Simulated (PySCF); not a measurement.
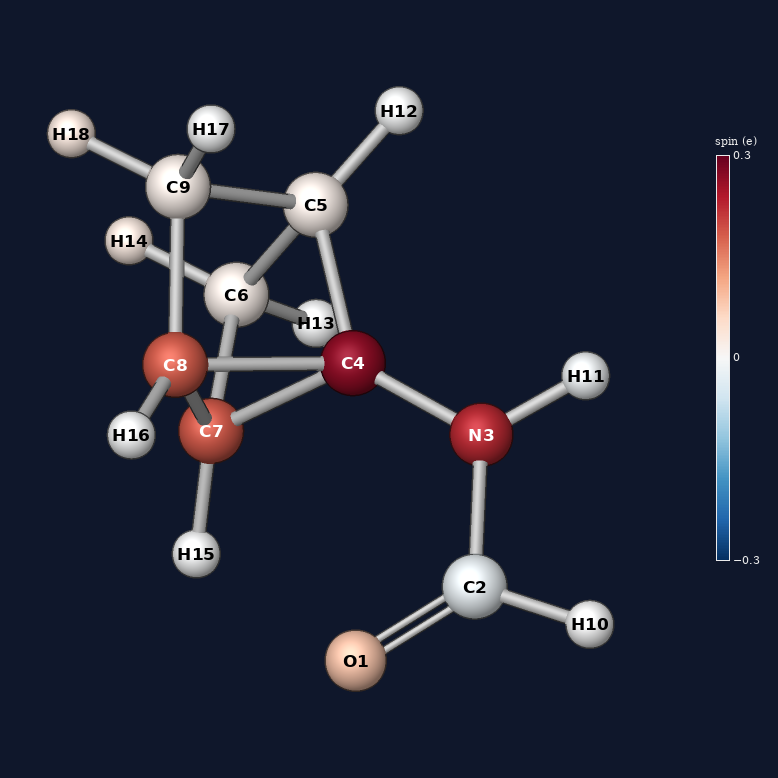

Atoms are coloured by their Mulliken spin populations. Charge +1, doublet. Computed geometry: GFN2-xTB optimisation. No frequency run is at hand to confirm it as a minimum. Level of theory: UKS B3LYP, pcH-1 on C H N O, non-relativistic (PySCF 2.14.0).

Q: Which atom carries the largest spin population?

A: C4 (0.27 e).

Q: Which atom has the lowest spin population?

A: C2 (−0.02 e); a negative value comes from spin polarisation.

List the Mulliken spin populations.

| atom | value (e) |
| --- | --- |
| O1 | 0.08 |
| C2 | −0.02 |
| N3 | 0.22 |
| C4 | 0.27 |
| C5 | 0.02 |
| C6 | 0.02 |
| C7 | 0.18 |
| C8 | 0.18 |
| C9 | 0.02 |
| H10 | 0.00 |
| H11 | −0.01 |
| H12 | 0.00 |
| H13 | 0.00 |
| H14 | 0.03 |
| H15 | 0.00 |
| H16 | 0.00 |
| H17 | 0.00 |
| H18 | 0.03 |

Mulliken values depend strongly on the basis set.

Time and hardware: the PySCF run behind this (18 atoms in its input) took 2.1 min (wall time) on one thread of Arm Neoverse V1, with a peak memory of 1.1 GiB. The host was shared with other jobs.
